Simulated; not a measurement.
**RbSi: one candidate structure**

Where does RbSi go from the start given, FeSi (B20) type (P2_13, No. 198)?

Program: an electronic-structure code. Level of theory: DFT PBE, scalar-relativistic, plane waves, PAW. These are calculated values, not measurements.

## (1) The starting structure

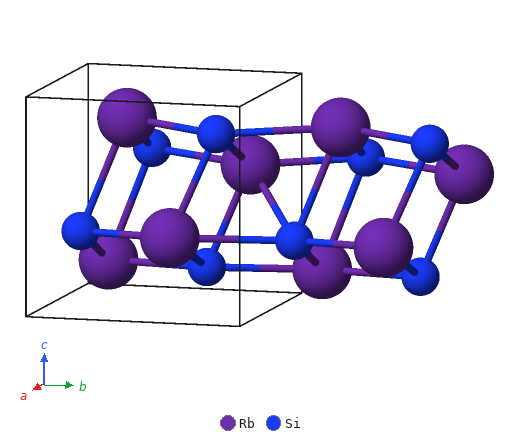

The starting structure, seen slightly off an axis (rubidium purple, silicon blue). 1×2×1 cells are drawn.

Structure file:

```cif
data_structure
_symmetry_space_group_name_H-M 'P2_13'
_symmetry_Int_Tables_number 198
_cell_length_a 5.9097
_cell_length_b 5.9097
_cell_length_c 5.9097
_cell_angle_alpha 90.000
_cell_angle_beta 90.000
_cell_angle_gamma 90.000
_cell_volume 206.39
loop_
_atom_site_label
_atom_site_type_symbol
_atom_site_symmetry_multiplicity
_atom_site_Wyckoff_symbol
_atom_site_fract_x
_atom_site_fract_y
_atom_site_fract_z
_atom_site_occupancy
Rb1 Rb 4 a 0.13400 0.13400 0.13400 1
Si1 Si 4 a 0.84450 0.84450 0.84450 1
```

## (2) Probe: one point at the start

Input file input.yaml:

```yaml
crystal:
  lattice:
    - [5.9096992204, 0.0, 0.0]
    - [0.0, 5.9096992204, 0.0]
    - [0.0, 0.0, 5.9096992204]
  atoms:
    - { symbol: Rb, position: [0.134, 0.134, 0.134] }
    - { symbol: Rb, position: [0.366, 0.866, 0.634] }
    - { symbol: Rb, position: [0.634, 0.366, 0.866] }
    - { symbol: Rb, position: [0.866, 0.634, 0.366] }
    - { symbol: Si, position: [0.8445, 0.8445, 0.8445] }
    - { symbol: Si, position: [0.6555, 0.1555, 0.3445] }
    - { symbol: Si, position: [0.3445, 0.6555, 0.1555] }
    - { symbol: Si, position: [0.1555, 0.3445, 0.6555] }
basis:
  ecutwfc: 420
kpoints:
  mp_grid: { grid: [4, 4, 4] }
hamiltonian:
  xc: pbe
scf:
  occupations: { method: gaussian, width: 0.1 }
  lower_state_search: "off"
output:
  forces: true
  stress: true
  eigenvalues: true
```

The run is started by

```sh
$ dft run input.yaml --threads 1 --pin off --max-ram 2560MiB --backend cpu --events-out ev --progress --plain --runs-dir out
```

Output, cut to the lines that bear on the results:

```text
[...]
SCF converged after 6 iterations
Free energy (F): -15602.343011 eV
[...]
E sigma→0 (E₀):  -15602.327595 eV
Entropy (-TS):   -0.030831 eV (-3.854 meV/atom)
Fermi energy:    7.217153 eV
[...]
--- Forces (eV/Å), atoms counted from 1 ---
  atom   1  Rb     0.86717947     0.86717947     0.86717947
  atom   2  Rb    -0.86717947    -0.86717947     0.86717947
  atom   3  Rb     0.86717947    -0.86717947    -0.86717947
  atom   4  Rb    -0.86717947     0.86717947    -0.86717947
  atom   5  Si     0.20709231     0.20709231     0.20709231
  atom   6  Si    -0.20709231    -0.20709231     0.20709231
  atom   7  Si     0.20709231    -0.20709231    -0.20709231
  atom   8  Si    -0.20709231     0.20709231    -0.20709231
[...]
--- Stress (GPa, compression-positive) ---
       10.961781       0.000000       0.000000
        0.000000      10.961781      -0.000000
        0.000000       0.000000      10.961781
  P = ⅓ Tr σ = 10.9618 GPa (109.618 kbar)
--- Band table (eV; the first three rows and the last of 11) ---
[...]
```

It took 9.3 s on 1 thread of Intel Xeon Platinum 8259CL at 2.50GHz (Skylake/Cascade Lake), shared host; peak memory 0.42 GiB.

Read-out: pressure 11.0 GPa, largest force 1.50 eV/Å, gap on this mesh none (metal). Stress or forces are large, so a loose relaxation on a coarse mesh comes first.

## (3) A loose first relaxation

input.yaml, as its differences from that of step 2:

```diff
@@ -27 +27,6 @@
   eigenvalues: true
+relax:
+  adjacent_minimum: "off"
+  f_tol: 0.04
+  max_steps: 70
+  cell: { stress_tol: 0.4 }
```

The run is started by

```sh
$ dft run input.yaml --threads 1 --pin off --max-ram 2560MiB --backend cpu --events-out ev --progress --plain --runs-dir out
```

Output:

```text
Warning: RAYON_NUM_THREADS=1 ignored (pool sized by the plan → 1); use --threads N
Engine: dft, x86_64-unknown-linux-gnu
Pseudopotentials: kind: paw
Pseudopotential: Rb, paw, valence charge 9, recommended cutoff 420 eV (normal), Rb.paw
Pseudopotential: Si, paw, valence charge 4, recommended cutoff 420 eV (normal), Si.paw
Functional definition: PBE
  parameter kappa = 0.804
  parameter beta = 0.06672455060314922
  exchange = pbe_x(kappa = kappa, mu = beta*pi^2/3)
  correlation = pbe_c(beta = beta)
Crystal: 8 atoms, lattice volume = 206.394 Å³
Basis set: ecut = 420 eV, 3959 PW (Γ), exchange–correlation on 80×80×80 points (8 copies of the dense FFT grid, shifted against one another)
Bands: 34, of which v1, the nominal top of the filled ones, is band 26 counted from 1 (25 counted from 0)
Symmetry: 12 space group operations
Space group: P213 (ITA 198), of the structure as read, at distance tolerance 5.9e-5 Å
k-points: 11 of 64 (time reversal used)
Non-local potential: Rb, projectors of the file, l = 0: 3, l = 1: 2, l = 2: 2
Non-local potential: Si, projectors of the file, l = 0: 2, l = 1: 2, l = 2: 2
PAW form: soft (Blöchl's): semilocal exchange-correlation on the pseudo side does not see the compensation charge
PAW one-centre angular grid: Rb, 110 points (default); XC on 64 Gauss nodes
PAW one-centre angular grid: Si, 110 points (default); XC on 64 Gauss nodes
Initial density: superposition of atomic densities (neutral atoms: chi_scale 0, normalization atom), corrected by the library's trained network
Initial wavefunctions: pseudopotential atomic-orbital guess
Functional: x = pbe(κ = 0.804, μ = 0.2195149727645171), c = pbe(β = 0.06672455060314922)
SCF iter   1: F=—  HF=-15602.340086 eV  |F-HF|=—  |Δ(HF+E_count)|=         —  Δρ=1.66e-3  dr2=4.20e-3  ethr=1.77e-3  ⟨swp⟩=10.0  Hψ=2026  notcnv=0
preconditioner: auto → Kerker (q_TF=auto, 2.168 Å⁻¹)  [metal: Δε(μ)=0.094 eV  Ē_g=9.352 eV  σ=0.100 eV  W_gap=0.46  n_scr=32 (ndim 8)  ℏωp=17.1 eV  f_vac=0.000  D(μ)=6.18/eV (n_scr^D=32)]
SCF iter   2: F=—  HF=-15602.342561 eV  |F-HF|=—  |Δ(HF+E_count)|=   2.48e-3  Δρ=9.41e-4  dr2=1.54e-3  ethr=8.07e-6  ⟨swp⟩=2.5  Hψ=711  notcnv=0
SCF iter   3: F=—  HF=-15602.342972 eV  |F-HF|=—  |Δ(HF+E_count)|=   4.11e-4  Δρ=1.70e-4  dr2=7.40e-5  ethr=2.97e-6  ⟨swp⟩=2.1  Hψ=601  notcnv=0
SCF iter   4: F=—  HF=-15602.343009 eV  |F-HF|=—  |Δ(HF+E_count)|=   3.74e-5  Δρ=4.60e-5  dr2=5.29e-6  ethr=1.42e-7  ⟨swp⟩=3.0  Hψ=662  notcnv=0
SCF iter   5: F=—  HF=-15602.343011 eV  |F-HF|=—  |Δ(HF+E_count)|=   1.37e-6  Δρ=9.64e-6  dr2=3.13e-7  ethr=1.02e-8  ⟨swp⟩=2.5  Hψ=538  notcnv=0
SCF iter   6: F=-15602.343011 eV  HF=-15602.343011 eV  |F-HF|=6.30e-9  |Δ(HF+E_count)|=   7.50e-8  Δρ=2.55e-6  dr2=1.61e-8  ethr=1.92e-10  ⟨swp⟩=9.7  Hψ=1781  notcnv=0
SCF 1 converged in 6 iterations: F = -15602.343011 eV  dr2 = 1.61e-8
relax step   1: F+E_penalty+E_count = -15602.34301092 eV  Δ(F+E_penalty+E_count) = +0.000e0 eV  max|allowed force component| = 8.672e-1 eV/Å  Δτ_max = 0.0000 Å  P = +10.962 GPa  Ω = 206.394 Å³  (6 SCF iters, dr2 threshold 1.00e-7 eV, accepted)
Crystal: 8 atoms, lattice volume = 238.565 Å³
Basis set: ecut = 420 eV, 4697 PW (Γ), exchange–correlation on 80×80×80 points (8 copies of the dense FFT grid, shifted against one another)
Initial density: handed on by an earlier stage of this run
Initial wavefunctions: those handed on with the density
iter 1 solved again at ethr=1.10e-4 eV; its pass at ethr=3.10e-3 eV (dr2=5.72e-2 eV) is discarded
SCF iter   1: F=—  HF=-15604.550009 eV  |F-HF|=—  |Δ(HF+E_count)|=         —  Δρ=3.76e-3  dr2=5.72e-2  ethr=1.10e-4  ⟨swp⟩=1.3  Hψ=2329  notcnv=0
preconditioner: auto → Resta (q_TF=auto, 2.117 Å⁻¹)  ε∞=4.0  [insulator: Δε(μ)=0.109 eV  Ē_g=9.214 eV  σ=0.100 eV  W_gap=0.53  n_scr=32 (ndim 8)  ℏωp=15.9 eV  f_vac=0.000  D(μ)=6.00/eV (n_scr^D=32)  ε∞_Penn≈4.0]
SCF iter   2: F=—  HF=-15604.537147 eV  |F-HF|=—  |Δ(HF+E_count)|=   1.29e-2  Δρ=1.97e-3  dr2=1.63e-2  ethr=1.10e-4  ⟨swp⟩=2.0  Hψ=511  notcnv=0
SCF iter   3: F=—  HF=-15604.533736 eV  |F-HF|=—  |Δ(HF+E_count)|=   3.41e-3  Δρ=3.82e-4  dr2=4.18e-4  ethr=3.13e-5  ⟨swp⟩=3.0  Hψ=662  notcnv=0
SCF iter   4: F=—  HF=-15604.533979 eV  |F-HF|=—  |Δ(HF+E_count)|=   2.42e-4  Δρ=4.54e-5  dr2=5.53e-6  ethr=8.03e-7  ⟨swp⟩=3.0  Hψ=654  notcnv=0
iter 5 did not close the SCF: its close was put off for the readings that it lacked (scf_convergence_deferred on its scf_iter line)
SCF iter   5: F=-15604.533984 eV  HF=-15604.533984 eV  |F-HF|=1.92e-7  |Δ(HF+E_count)|=   5.22e-6  Δρ=9.29e-6  dr2=1.84e-7  ethr=1.06e-8  ⟨swp⟩=2.5  Hψ=652  notcnv=0
SCF iter   6: F=-15604.533984 eV  HF=-15604.533984 eV  |F-HF|=8.41e-9  |Δ(HF+E_count)|=   2.21e-7  Δρ=1.53e-6  dr2=7.58e-9  ethr=3.54e-10  ⟨swp⟩=4.6  Hψ=1703  notcnv=0
SCF 2 converged in 6 iterations: F = -15604.533984 eV  dr2 = 7.58e-9
relax step   2: F+E_penalty+E_count = -15604.53398418 eV  Δ(F+E_penalty+E_count) = -2.191e0 eV  max|allowed force component| = 2.181e-1 eV/Å  Δτ_max = 0.1963 Å  P = +3.975 GPa  Ω = 238.565 Å³  energy of the carried Pulay correction = -1.462e-3 eV  (6 SCF iters, dr2 threshold 8.00e-7 eV, accepted)
Crystal: 8 atoms, lattice volume = 262.071 Å³
Basis set: ecut = 420 eV, 5137 PW (Γ), exchange–correlation on 80×80×80 points (8 copies of the dense FFT grid, shifted against one another)
iter 1 solved again at ethr=2.64e-5 eV; its pass at ethr=3.10e-3 eV (dr2=1.37e-2 eV) is discarded
SCF iter   1: F=—  HF=-15604.997751 eV  |F-HF|=—  |Δ(HF+E_count)|=         —  Δρ=1.83e-3  dr2=1.36e-2  ethr=2.64e-5  ⟨swp⟩=2.0  Hψ=2067  notcnv=0
preconditioner: auto → Kerker (q_TF=auto, 2.084 Å⁻¹)  [metal: Δε(μ)=0.067 eV  Ē_g=9.089 eV  σ=0.100 eV  W_gap=0.35  n_scr=32 (ndim 8)  ℏωp=15.2 eV  f_vac=0.000  D(μ)=7.45/eV (n_scr^D=56)]
SCF iter   2: F=—  HF=-15604.996051 eV  |F-HF|=—  |Δ(HF+E_count)|=   1.70e-3  Δρ=1.10e-3  dr2=5.56e-3  ethr=2.61e-5  ⟨swp⟩=1.0  Hψ=374  notcnv=0
SCF iter   3: F=—  HF=-15604.995335 eV  |F-HF|=—  |Δ(HF+E_count)|=   7.16e-4  Δρ=2.72e-4  dr2=2.44e-4  ethr=1.07e-5  ⟨swp⟩=2.5  Hψ=618  notcnv=0
SCF iter   4: F=—  HF=-15604.995528 eV  |F-HF|=—  |Δ(HF+E_count)|=   1.93e-4  Δρ=7.87e-5  dr2=2.08e-5  ethr=4.69e-7  ⟨swp⟩=3.0  Hψ=698  notcnv=0
SCF iter   5: F=—  HF=-15604.995530 eV  |F-HF|=—  |Δ(HF+E_count)|=   1.63e-6  Δρ=1.91e-5  dr2=1.75e-6  ethr=3.99e-8  ⟨swp⟩=2.1  Hψ=610  notcnv=0
SCF iter   6: F=-15604.995531 eV  HF=-15604.995531 eV  |F-HF|=8.75e-8  |Δ(HF+E_count)|=   1.39e-6  Δρ=5.13e-6  dr2=1.53e-7  ethr=1.54e-9  ⟨swp⟩=7.1  Hψ=1731  notcnv=0
SCF 3 converged in 6 iterations: F = -15604.995531 eV  dr2 = 1.53e-7
relax step   3: F+E_penalty+E_count = -15604.99553140 eV  Δ(F+E_penalty+E_count) = -4.615e-1 eV  max|allowed force component| = 4.172e-2 eV/Å  Δτ_max = 0.0670 Å  P = +1.513 GPa  Ω = 262.071 Å³  energy of the carried Pulay correction = -2.404e-3 eV  (6 SCF iters, dr2 threshold 8.00e-7 eV, accepted)
[... 12 lines left out ...]
relax step   4: F+E_penalty+E_count = -15605.09183940 eV  Δ(F+E_penalty+E_count) = -9.631e-2 eV  max|allowed force component| = 4.569e-3 eV/Å  Δτ_max = 0.0177 Å  P = +0.367 GPa  Ω = 278.584 Å³  energy of the carried Pulay correction = -3.012e-3 eV  (6 SCF iters, dr2 threshold 8.00e-7 eV, accepted)
[... 13 lines left out ...]
relax step   5: F+E_penalty+E_count = -15605.10473725 eV  Δ(F+E_penalty+E_count) = -1.290e-2 eV  max|allowed force component| = 4.577e-3 eV/Å  Δτ_max = 0.0000 Å  P = +0.418 GPa  Ω = 278.584 Å³  stress off target by 4.18e-1 GPa  SCF on the basis re-selected at this cell (its energy is not comparable with the rows above)  (6 SCF iters)
[... 13 lines left out ...]
relax step   6: F+E_penalty+E_count = -15605.11399366 eV  Δ(F+E_penalty+E_count) = -9.256e-3 eV  max|allowed force component| = 1.081e-3 eV/Å  Δτ_max = 0.0024 Å  P = +0.056 GPa  Ω = 285.096 Å³  energy of the carried Pulay correction = -2.681e-4 eV  (6 SCF iters, dr2 threshold 4.36e-7 eV, accepted)
iter 1 solved again at ethr=1.74e-8 eV; its pass at ethr=3.10e-3 eV (dr2=9.06e-6 eV) is discarded
SCF iter   1: F=—  HF=-15605.114349 eV  |F-HF|=—  |Δ(HF+E_count)|=         —  Δρ=8.03e-6  dr2=1.96e-8  ethr=1.74e-8  ⟨swp⟩=5.0  Hψ=3326  notcnv=0
preconditioner: auto → Kerker (q_TF=auto, 2.055 Å⁻¹)  [metal: Δε(μ)=0.042 eV  Ē_g=8.981 eV  σ=0.100 eV  W_gap=0.22  n_scr=32 (ndim 8)  ℏωp=14.6 eV  f_vac=0.000  D(μ)=8.58/eV (n_scr^D=56)]
SCF iter   2: F=—  HF=-15605.114271 eV  |F-HF|=—  |Δ(HF+E_count)|=   7.89e-5  Δρ=4.25e-6  dr2=6.91e-9  ethr=3.77e-11  ⟨swp⟩=2.6  Hψ=641  notcnv=0
iter 3 did not close the SCF: its close was put off for the readings that it lacked (scf_convergence_deferred on its scf_iter line)
SCF iter   3: F=-15605.114271 eV  HF=-15605.114271 eV  |F-HF|=4.78e-10  |Δ(HF+E_count)|=   3.20e-7  Δρ=3.61e-7  dr2=6.58e-10  ethr=1.33e-11  ⟨swp⟩=2.0  Hψ=625  notcnv=0
iter 4 did not close the SCF: its close was put off for the readings that it lacked (scf_convergence_deferred on its scf_iter line)
SCF iter   4: F=-15605.114271 eV  HF=-15605.114271 eV  |F-HF|=1.29e-10  |Δ(HF+E_count)|=  4.44e-10  Δρ=1.52e-7  dr2=1.70e-10  ethr=1.27e-12  ⟨swp⟩=2.3  Hψ=508  notcnv=0
iter 5 did not close the SCF: its close was put off for the readings that it lacked (scf_convergence_deferred on its scf_iter line)
SCF iter   5: F=-15605.114271 eV  HF=-15605.114271 eV  |F-HF|=1.82e-12  |Δ(HF+E_count)|=  1.66e-10  Δρ=5.49e-8  dr2=1.19e-11  ethr=1.00e-12  ⟨swp⟩=2.4  Hψ=516  notcnv=0
SCF iter   6: F=-15605.114271 eV  HF=-15605.114271 eV  |F-HF|=5.46e-12  |Δ(HF+E_count)|=  1.82e-12  Δρ=1.28e-8  dr2=1.12e-12  ethr=1.00e-12  ⟨swp⟩=3.2  Hψ=1028  notcnv=0
SCF 7 converged in 6 iterations: F = -15605.114271 eV  dr2 = 1.12e-12
relax step   7: F+E_penalty+E_count = -15605.11427091 eV  Δ(F+E_penalty+E_count) = -2.772e-4 eV  max|allowed force component| = 1.089e-3 eV/Å  Δτ_max = 0.0000 Å  P = +0.056 GPa  Ω = 285.096 Å³  stress off target by 5.64e-2 GPa  SCF on the basis re-selected at this cell (its energy is not comparable with the rows above)  (6 SCF iters)
basis re-selected at this cell: Δ(F+E_penalty+E_count) = -2.772e-4 eV, ΔP = +0.000 GPa vs the last step (what re-selecting the basis moved, of the pressure what is left beyond the Pulay correction that the steps carried, after the strain that the cell walked since its last selection, with what the two solves' SCF thresholds leave and, on support functions, any second-order correction that the steps lacked; it is no measure of the basis error at this ecutwfc). This SCF's stress stands 5.64e-2 GPa from its target on what of the cell is left free (relax.cell.stress_tol is 4.00e-1 GPa) and its largest allowed force component is 1.09e-3 eV/Å (relax.f_tol is 4.00e-2 eV/Å): within both
SCF converged after 6 iterations
Free energy (F): -15605.114271 eV
Harris-Foulkes:  -15605.114271 eV  (|F-HF|=5.46e-12)
Internal energy: -15605.071351 eV  (E = F + TS)
E sigma→0 (E₀):  -15605.092811 eV
Entropy (-TS):   -0.042920 eV (-5.365 meV/atom)
Fermi energy:    4.215375 eV
--- Per-component energies (eV) ---
  E_band       = -325.031764
  E_kinetic    = 914.142676
  E_local      = -2364.834880  (includes V_loc(G=0)·N_el)
  E_nonlocal   = 798.018977
  E_hartree    = 601.803608
  E_xc         = -733.980868
  E_vxc        = -721.975045  (∫ρ·V_xc dr)
  E_paw        = -12519.249172  (= ΣΔE_a)
  E_vpaw       = -153.990716  (= ΣTr[D̂ρ^β])
  E_aug_tail   = 0.000028  (compensation charges beyond the density's cutoff)
  E_ewald      = -2300.971720
  E_smearing   = -0.042920  (= −TS)
  E_closure    = -0.000000  (closes the sum)
  Σ components = -15605.114271   (vs F -15605.114271, Δ=0.00e0)
--- Forces (eV/Å), atoms counted from 1 ---
  atom   1  Rb     0.00064807     0.00064807     0.00064807
  atom   2  Rb    -0.00064807    -0.00064807     0.00064807
  atom   3  Rb     0.00064807    -0.00064807    -0.00064807
  atom   4  Rb    -0.00064807     0.00064807    -0.00064807
  atom   5  Si    -0.00108943    -0.00108943    -0.00108943
  atom   6  Si     0.00108943     0.00108943    -0.00108943
  atom   7  Si    -0.00108943     0.00108943     0.00108943
  atom   8  Si     0.00108943    -0.00108943     0.00108943
  max |Σ_I F_I| component: 1.09e-16 eV/Å
--- Stress (GPa, compression-positive) ---
        0.056407      -0.000000      -0.000000
       -0.000000       0.056407       0.000000
       -0.000000       0.000000       0.056407
  P = ⅓ Tr σ = 0.0564 GPa (0.564 kbar)
--- Band table (eV; the first three rows and the last of 11) ---
  k-point 0: bands = ["-22.8158", "-22.7703", "-22.7703", "-22.7703", "-7.1718", "-7.1718", "-7.1718", "-7.0508", "-7.0508", "-7.0508", "-6.9413", "-6.9413", "-6.8254", "-6.8254", "-6.8254", "-6.7801", "-3.0423", "-1.8679", "-1.8679", "-1.8679", "3.4312", "3.4312", "3.4312", "3.5697", "3.5697", "3.5697", "4.6358", "4.6358", "5.1724", "5.3913", "5.3913", "5.3913", "7.7764", "8.0248"]
  k-point 1: bands = ["-22.8106", "-22.7821", "-22.7688", "-22.7652", "-7.2043", "-7.1824", "-7.1341", "-7.1014", "-7.0845", "-6.9530", "-6.9500", "-6.9156", "-6.8578", "-6.8330", "-6.8312", "-6.7994", "-2.8505", "-2.0671", "-1.8232", "-1.7744", "3.0429", "3.2882", "3.2969", "3.5407", "3.8229", "4.1553", "4.5049", "4.7864", "5.0093", "5.0975", "5.3618", "5.4273", "7.6888", "7.9329"]
  k-point 2: bands = ["-22.7975", "-22.7975", "-22.7658", "-22.7658", "-7.1990", "-7.1990", "-7.1406", "-7.1406", "-7.0185", "-7.0185", "-6.8950", "-6.8950", "-6.8555", "-6.8555", "-6.8344", "-6.8344", "-2.4322", "-2.4322", "-1.7607", "-1.7607", "2.9919", "2.9919", "3.4344", "3.4344", "4.2389", "4.2389", "4.4344", "4.4344", "5.1823", "5.1823", "5.2781", "5.2781", "7.6544", "7.6544"]
  k-point 10: bands = ["-22.7816", "-22.7816", "-22.7816", "-22.7816", "-7.2583", "-7.2583", "-7.2583", "-7.2583", "-6.8908", "-6.8908", "-6.8908", "-6.8908", "-6.8465", "-6.8465", "-6.8465", "-6.8465", "-1.9526", "-1.9526", "-1.9526", "-1.9526", "2.8014", "2.8014", "2.8014", "2.8014", "4.7160", "4.7160", "4.7160", "4.7160", "5.0606", "5.0606", "5.0606", "5.0606", "8.2045", "8.2045"]
--- Relaxed structure (5 steps of the walk, 5 accepted, 2 SCFs on fresh bases) ---
  F+E_penalty+E_count = -15605.11427091 eV   max|allowed force component| = 1.089e-3 eV/Å   (the final SCF, on the basis selected at the relaxed cell)
  cell:  # Å, volume = 285.0957 Å³
    - [6.581580867376729, 3.0814879110195774e-33, 2.5679065925163146e-33]
    - [1.5407439555097887e-33, 6.581580867376729, 3.6913657267422018e-34]
    - [-5.135813185032629e-34, 3.6913657267422018e-34, 6.581580867376729]
  atoms:
    - { symbol: Rb, position: [0.16167806271889412, 0.16167806271889412, 0.16167806271889412] }
    - { symbol: Rb, position: [0.33832193728110593, 0.8383219372811059, 0.6616780627188942] }
    - { symbol: Rb, position: [0.6616780627188942, 0.33832193728110593, 0.8383219372811059] }
    - { symbol: Rb, position: [0.8383219372811059, 0.6616780627188942, 0.33832193728110593] }
    - { symbol: Si, position: [0.8547352166271213, 0.8547352166271213, 0.8547352166271213] }
    - { symbol: Si, position: [0.6452647833728787, 0.14526478337287876, 0.3547352166271213] }
    - { symbol: Si, position: [0.3547352166271213, 0.6452647833728787, 0.14526478337287876] }
    - { symbol: Si, position: [0.14526478337287876, 0.3547352166271213, 0.6452647833728787] }
```

Wall time 1.8 min (1 thread of Intel Xeon Platinum 8259CL at 2.50GHz (Skylake/Cascade Lake), shared host); peak memory 0.5 GiB.

Relaxation path:

```
step  energy from step 1 (eV/cell)  largest force component (eV/Å)  pressure (GPa)  volume (Å³)
   1                        0.0000                          0.8672           10.96       206.39
   2                       -2.1910                          0.2181            3.98       238.57
   3                       -2.6525                          0.0417            1.51       262.07
   4                       -2.7488                          0.0046            0.37       278.58
   5                       -2.7617                          0.0046            0.42       278.58
   6                       -2.7710                          0.0011            0.06       285.10
   7                       -2.7713                          0.0011            0.06       285.10
```

Step 1 is the start. Steps 5, 7 each repeat the geometry before them on a plane-wave basis chosen anew, so the energy can jump there without any move.

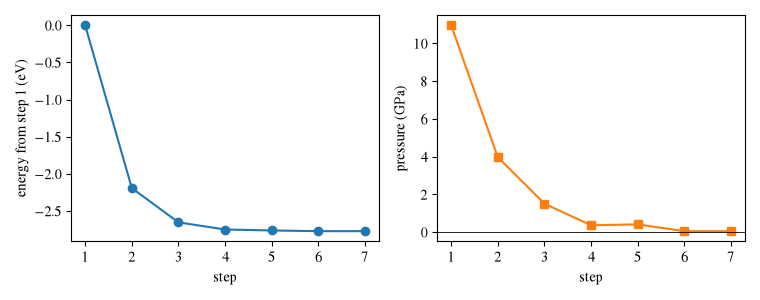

Energy and pressure along the relaxation.

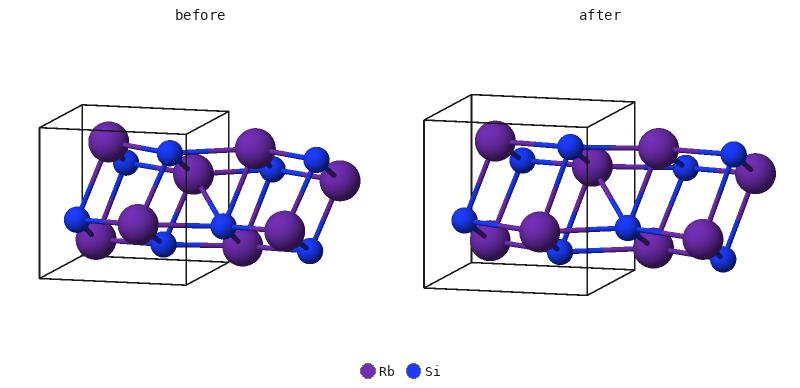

Before and after, at one scale.

|  | before | after | change |
| --- | --- | --- | --- |
| a (Å) | 5.910 | 6.582 | +11.4 % |
| b (Å) | 5.910 | 6.582 | +11.4 % |
| c (Å) | 5.910 | 6.582 | +11.4 % |
| volume (Å³/atom) | 25.80 | 35.64 | +38.1 % |
| shortest distance (Å) | 2.963 | 3.429 | +15.7 % |
| space group (0.01 Å) | P2_13 | P2_13 | same |

Forces and stress were held to the start's 12 operations: a distortion of lower symmetry was not tested.

(Part 1 of 3 ends here.)
